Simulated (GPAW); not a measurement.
# Eigenchannels: Ir chain with one P atom in line

The transmission of an Ir chain with one P atom in line is taken apart here into eigenchannels, independent ways through the junction (PBE in GPAW, DZP basis). They are numbered by size at each energy, so that one number can stand for different waves at different energies. The atoms stand where they were built, without relaxation. Spin–orbit coupling is left out. Both spins are treated alike.

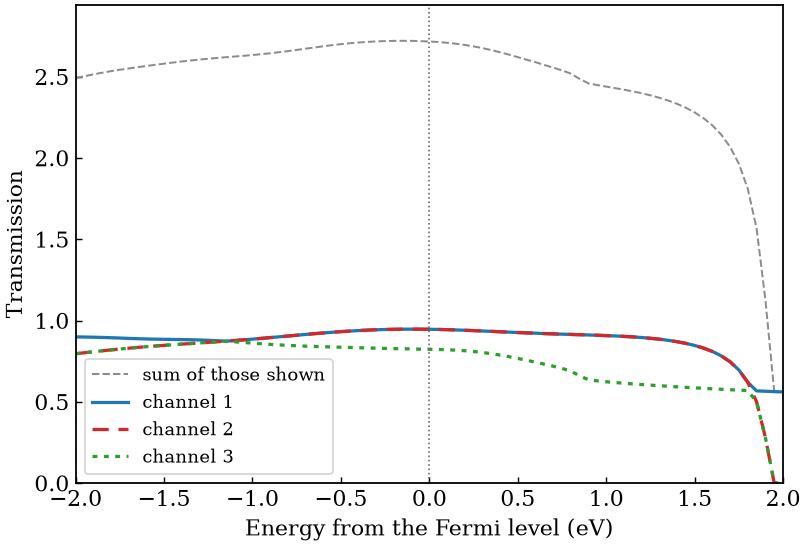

At the Fermi level channel 1, channel 2 and channel 3 pass 0.95, 0.95 and 0.82 of an electron wave for each spin. In this window channel 2 passes more than a tenth only up to 1.90 eV. The leads are straight, evenly spaced chains, which a free chain of such atoms needn't be.

Unless a measurement is named, the values are calculated.

Run time: 2.8 min on 1 thread of Intel Xeon Platinum 8488C (Sapphire Rapids), shared host (GPAW, transmission, PBE, LCAO, PIr14, 15 atoms, k-mesh 1×1×3, basis dzp, transverse mesh 1×1).
